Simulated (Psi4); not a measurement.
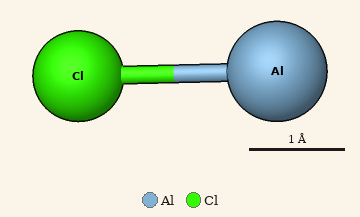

The input geometry (ball-and-stick view, seen at a tilt). Sticks mark near contacts. Bond lengths as drawn: Al–Cl 2.13 Å.

**Excited-state calculation, with input and output: AlCl (part 1 of 2)**

- system: AlCl (aluminium monochloride), SMILES [Al][Cl]
- method: EOM-CC2/6-311+G**, RHF (Psi4 1.11)

**Input file (calc.inp)**
```
memory 1.6 GB

molecule mol {
  0 1
  Al     0.000000     0.000000     0.000000
  Cl     0.000000     0.000000     2.130113
  units angstrom
  symmetry c1
}

set {
  basis 6-311+G**
  reference rhf
  puream true
  scf_type pk
  num_frozen_docc 10
  d_convergence 0.01
  e_convergence 0.01
  roots_per_irrep [2]
}

energy("eom-cc2")
```

Hardware: 1 thread of AMD EPYC (Zen 3), 64 GiB of memory available, shared host.

Launched with:
```bash
psi4 calc.inp calc.out -n 1
```

**Output**
```
Psi4 1.11 release

   => Loading Basis Set <=

    Name: 6-311+G**
    Role: ORBITAL
    Keyword: BASIS

         ---------------------------------------------------------
                                   SCF
                              RHF Reference
                        1 Threads,   1525 MiB Core
         ---------------------------------------------------------

  ==> Geometry <==

    Molecular point group: c1
    Full point group: C_inf_v

    Geometry (in Angstrom), charge = 0, multiplicity = 1:

       Center              X                  Y                   Z               Mass
    ------------   -----------------  -----------------  -----------------  -----------------
         AL           0.000000000000     0.000000000000    -1.202375097812    26.981538530000
         CL           0.000000000000     0.000000000000     0.927737902188    34.968852682000

  Running in c1 symmetry.

  Rotational constants: A = ************  B =      0.24394  C =      0.24394 [cm^-1]
  Rotational constants: A = ************  B =   7313.20712  C =   7313.20712 [MHz]
  Nuclear repulsion =   54.902328448335837

  Charge       = 0
  Multiplicity = 1
  Electrons    = 30
  Nalpha       = 15
  Nbeta        = 15

  ==> Algorithm <==

  SCF Algorithm Type is PK.
  DIIS enabled.
  MOM disabled.
  Fractional occupation disabled.
  Guess Type is SAD.
  Energy threshold   = 1.00e-02
  Density threshold  = 1.00e-02
  Integral threshold = 1.00e-12

  ==> Primary Basis <==

  Basis Set: 6-311+G**
    Blend: 6-311+G**
    Number of shells: 28
    Number of basis functions: 60
    Number of Cartesian functions: 62
    Spherical Harmonics?: true
    Max angular momentum: 2

  ==> Integral Setup <==

  Using in-core PK algorithm.
   Calculation information:
      Number of atoms:                   2
      Number of AO shells:              28
      Number of primitives:             51
      Number of atomic orbitals:        62
      Number of basis functions:        60

      Integral cutoff                 1.00e-12
      Number of threads:                 1

  Performing in-core PK
  Using 3350730 doubles for integral storage.
  We computed 73684 shell quartets total.
  Whereas there are 82621 unique shell quartets.

  ==> DiskJK: Disk-Based J/K Matrices <==

    J tasked:                  Yes
    K tasked:                  Yes
    wK tasked:                  No
    Memory [MiB]:             1144
    Schwarz Cutoff:          1E-12

  Minimum eigenvalue in the overlap matrix is 2.8491710090E-03.
  Reciprocal condition number of the overlap matrix is 5.9410208506E-04.
    Using symmetric orthogonalization.

  ==> Pre-Iterations <==

  SCF Guess: Superposition of Atomic Densities via on-the-fly atomic UHF (no occupation information).

   -------------------------
    Irrep   Nso     Nmo
   -------------------------
     A         60      60
   -------------------------
    Total      60      60
   -------------------------

  ==> Iterations <==

                        Total Energy        Delta E     RMS |[F,P]|

   @RHF iter SAD:  -700.92208709172542   -7.00922e+02   0.00000e+00
   @RHF iter   1:  -701.47322525278651   -5.51138e-01   3.46872e-03 DIIS/ADIIS
   @RHF iter   2:  -701.48849282666833   -1.52676e-02   1.38906e-03 DIIS/ADIIS
   @RHF iter   3:  -701.49117626759141   -2.68344e-03   1.42732e-04 DIIS/ADIIS
  Energy and wave function converged.

  ==> Post-Iterations <==

    Orbital Energies [Eh]
    ---------------------

    Doubly Occupied:

       1A   -104.810026     2A    -58.527001     3A    -10.538471
       4A     -8.005741     5A     -8.004370     6A     -8.004370
       7A     -4.932459     8A     -3.242159     9A     -3.241438
      10A     -3.241438    11A     -1.071318    12A     -0.549838
      13A     -0.461620    14A     -0.461620    15A     -0.333484

    Virtual:

      16A      0.020560    17A      0.020560    18A      0.054616
      19A      0.063784    20A      0.087485    21A      0.087485
      22A      0.138637    23A      0.154498    24A      0.154498
      25A      0.157412    26A      0.235904    27A      0.287426
      28A      0.287426    29A      0.322357    30A      0.431023
      31A      0.549510    32A      0.599917    33A      0.599917
      34A      0.637584    35A      0.637584    36A      0.664012
      37A      0.664012    38A      0.800706    39A      0.938877
      40A      0.938877    41A      0.987858    42A      1.163099
      43A      1.163099    44A      1.172841    45A      1.248285
      46A      1.248285    47A      1.555978    48A      2.635570
      49A      2.635570    50A      2.733514    51A      4.647176
      52A      8.696994    53A      8.696994    54A      8.780604
      55A     10.375905    56A     26.708287    57A     26.708287
      58A     27.012306    59A    122.758575    60A    219.231936

    Final Occupation by Irrep:
              A
    DOCC [    15 ]
    NA   [    15 ]
    NB   [    15 ]

  @RHF Final Energy:  -701.49117626759141

   => Energetics <=

    Nuclear Repulsion Energy =             54.9023284483358367
    One-Electron Energy =               -1081.9568417816637975
    Two-Electron Energy =                 325.5633370657366186
    Total Energy =                       -701.4911762675914133

Computation Completed

Properties will be evaluated at   0.000000,   0.000000,   0.000000 [a0]

Properties computed using the SCF density matrix

 Multipole Moments:

 ------------------------------------------------------------------------------------
     Multipole            Electronic (a.u.)      Nuclear  (a.u.)        Total (a.u.)
 ------------------------------------------------------------------------------------

 L = 1.  Multiply by 2.5417464519 to convert [e a0] to [Debye]
 Dipole X            :         -0.0000014            0.0000000           -0.0000014
 Dipole Y            :          0.0000000            0.0000000            0.0000000
 Dipole Z            :         -0.9922997            0.2658241           -0.7264756
 Magnitude           :                                                    0.7264756

 ------------------------------------------------------------------------------------

	total time  =          2 seconds =       0.03 minutes
 MINTS: Wrapper to libmints.

   Calculation information:
      Number of threads:                 1
      Number of atoms:                   2
      Number of AO shells:              28
      Number of SO shells:              28
      Number of primitives:             51
      Number of atomic orbitals:        62
      Number of basis functions:        60

      Number of irreps:                  1
      Integral cutoff                 1.00e-12
      Number of functions per irrep: [  60 ]

 OEINTS: Overlap, kinetic, potential, dipole, and quadrupole integrals
         stored in file 35.

      Computing two-electron integrals...done
      Computed 378711 non-zero two-electron integrals.
        Stored in file 33.

	Wfn Parameters:
	--------------------
	Wavefunction         = CC2
	Number of irreps     = 1
	Number of MOs        = 60
	Number of active MOs = 50
	AO-Basis             = NONE
	Semicanonical        = false
	Reference            = RHF
	Print Level          = 1

	IRREP	# MOs	# FZDC	# DOCC	# SOCC	# VIRT	# FZVR
	-----	-----	------	------	------	------	------
	 A	   60	    10	    5	    0	    45	    0
	Transforming integrals...
	IWL integrals will be deleted.
	(OO|OO)...
	Presorting SO-basis two-electron integrals.
	Sorting File: SO Ints (nn|nn) nbuckets = 1
	Constructing frozen core operators
	Starting first half-transformation.
	Sorting half-transformed integrals.
	First half integral transformation complete.
	Starting second half-transformation.
	Two-electron integral transformation complete.
	(OO|OV)...
	Starting second half-transformation.
	Two-electron integral transformation complete.
	(OO|VV)...
	Starting second half-transformation.
	Two-electron integral transformation complete.
	(OV|OO)...
	Starting first half-transformation.
	Sorting half-transformed integrals.
	First half integral transformation complete.
	Starting second half-transformation.
	Two-electron integral transformation complete.
	(OV|OV)...
	Starting second half-transformation.
	Two-electron integral transformation complete.
	(OV|VV)...
	Starting second half-transformation.
	Two-electron integral transformation complete.
	(VV|OO)...
	Starting first half-transformation.
	Sorting half-transformed integrals.
	First half integral transformation complete.
	Starting second half-transformation.
	Two-electron integral transformation complete.
	(VV|OV)...
	Starting second half-transformation.
	Two-electron integral transformation complete.
	(VV|VV)...
	Starting second half-transformation.
	Two-electron integral transformation complete.
	Frozen core energy     =   -734.41823862174328

	Size of irrep 0 of <ab|cd> integrals:      4.101 (MW) /     32.805 (MB)
	Total:                                     4.101 (MW) /     32.805 (MB)

	Size of irrep 0 of <ia|bc> integrals:      0.456 (MW) /      3.645 (MB)
	Total:                                     0.456 (MW) /      3.645 (MB)

	Size of irrep 0 of tijab amplitudes:       0.051 (MW) /      0.405 (MB)
	Total:                                     0.051 (MW) /      0.405 (MB)

	Nuclear Rep. energy          =     54.90232844833584
	SCF energy                   =   -701.49117626759141
	One-electron energy          =    -38.19493585548362
	Two-electron energy          =     16.21958886181830
	Reference energy             =   -701.49125716707272

	total time  =          1 seconds =       0.02 minutes
            **************************
            *                        *
            *        CCENERGY        *
            *                        *
            **************************

    Nuclear Rep. energy (wfn)     =   54.902328448335837
    SCF energy          (wfn)     = -701.491176267591413
    Reference energy    (file100) = -701.491257167072717

    Input parameters:
    -----------------
    Wave function   =     CC2
    Reference wfn   =     RHF
    Brueckner       =     No
    Memory (Mbytes) =     1600.0
    Maxiter         =     50
    R_Convergence   =     1.0e-07
    E_Convergence   =     1.0e-02
    Restart         =     Yes
    DIIS            =     Yes
    AO Basis        =     NONE
    ABCD            =     NEW
    Cache Level     =     2
    Cache Type      =     LOW
    Print Level     =     1
    Num. of threads =     1
    # Amps to Print =     10
    Print MP2 Amps? =     No
    Analyze T2 Amps =     No
    Print Pair Ener =     No
    Local CC        =     No
    SCS-MP2         =     False
    SCSN-MP2        =     False
    SCS-CCSD        =     False
```

Run time: the Psi4 run behind this (2 atoms in its input, 3 SCF iterations) needed 8.7 s of wall time on one thread of AMD EPYC 7R43 (Zen 3). The machine was shared with other jobs.
